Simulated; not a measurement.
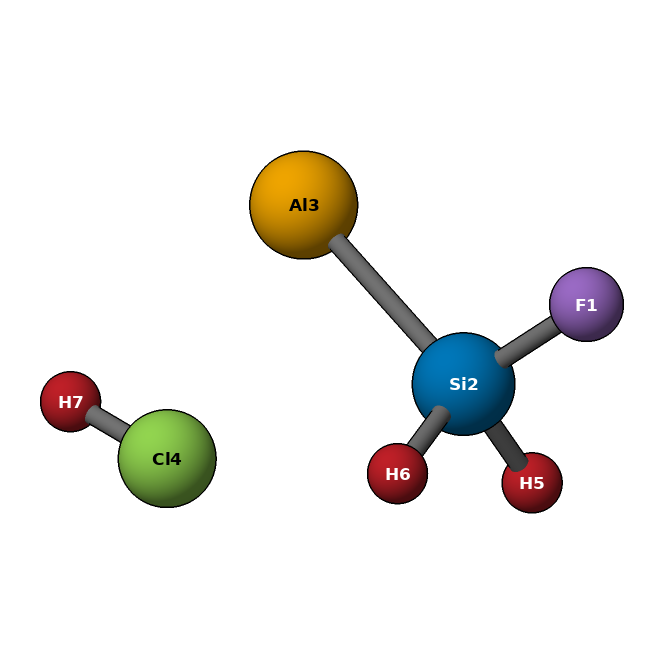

The questions are on Mulliken charges. The computed structure is the end point of a PBE0-D4/def2-TZVP optimisation. No frequency run is at hand to confirm it as a minimum. Method: RKS PBE0-D4/def2-TZVP.

List the Mulliken charges.

| atom | value (e) |
| --- | --- |
| F1 | −0.34 |
| Si2 | 0.18 |
| Al3 | 0.15 |
| Cl4 | −0.16 |
| H5 | −0.05 |
| H6 | −0.05 |
| H7 | 0.28 |

Mulliken values depend strongly on the basis set and can even reverse the polarity of a bond.

Timing: the PBE0-D4/def2-TZVP run behind this (7 atoms in its input) took 28 s of wall time on 2 threads of Arm Neoverse V1. The host was shared, and the program was a development build.
